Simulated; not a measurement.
## Single-point calculation of Sb

Sb (Im-3m, 1 atom in the cell), set up with DFT, LDA, plane waves, norm-conserving potentials, Ueff = 30 eV on Sb f.

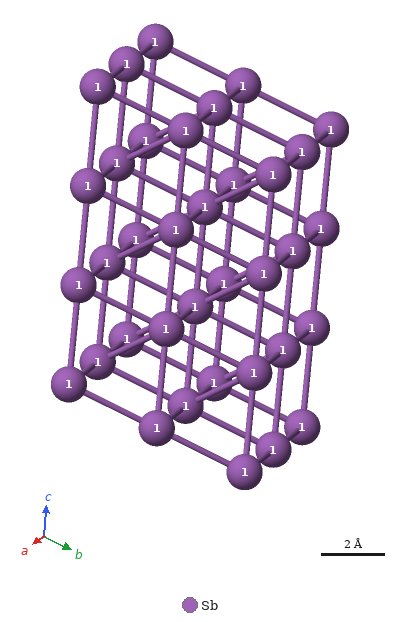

The structure as given in the input (ball-and-stick view of the cell of the calculation, repeated 2 × 2 × 3, seen slightly off an axis; atoms are numbered from 1 in the order of the input). An atom can appear more than once, as a periodic image.

### Input file
```yaml
crystal:
  lattice:
    - [-1.853465319, 1.853465319, 1.853465319]
    - [1.853465319, -1.853465319, 1.853465319]
    - [1.853465319, 1.853465319, -1.853465319]
  atoms:
    - { symbol: Sb, position: [0.0, 0.0, 0.0] }
kpoints:
  mp_grid: { grid: [14, 14, 14] }
scf:
  occupations: { method: fermi_dirac, width: 0.08 }
  max_iter: 100
hamiltonian:
  xc: lda
  pseudopotentials: { kind: nc }
  hubbard: { sites: [{ species: Sb, l: f, u_eff: 30.0 }] }
output:
  forces: true
  stress: true
  eigenvalues: true
```

Machine: 1 thread of Arm Neoverse V1, 24 GiB of memory available, shared host.

Launched with:
```bash
dft run input.yaml --threads 1 --pin off --max-ram 2048MiB --backend cpu --events-out ev --progress --plain --runs-dir out
```

### Output
```
Error: inconsistent input (hamiltonian.hubbard.sites[].l, hamiltonian.hubbard.sites[].shell): the file of Sb doesn't list 4f, and it can't be added: PBE doesn't bind the shell 4f of the free atom, whose level lies at +1.08 eV. Type an atom or ion with it (hamiltonian.pseudopotentials.projection_atoms), take another file or name another shell
```

### Outcome

| quantity | value |
| --- | --- |
| outcome | refused by the program |
| space group (tolerance 0.01 Å) | Im-3m (229) |

The input was spoiled on purpose: a U on a shell that isn't there (`hamiltonian.hubbard`). The program refused the input: “inconsistent input (hamiltonian.hubbard.sites[].l, hamiltonian.hubbard.sites[].shell): the file of Sb doesn't list 4f, and it can't be added: PBE doesn't bind the shell 4f of the free atom, whose level lies at +1.08 eV …”

Cost: the run behind this lasted 0.09 s of wall time on one thread of Arm Neoverse V1. The machine was shared, and the program was a development build.
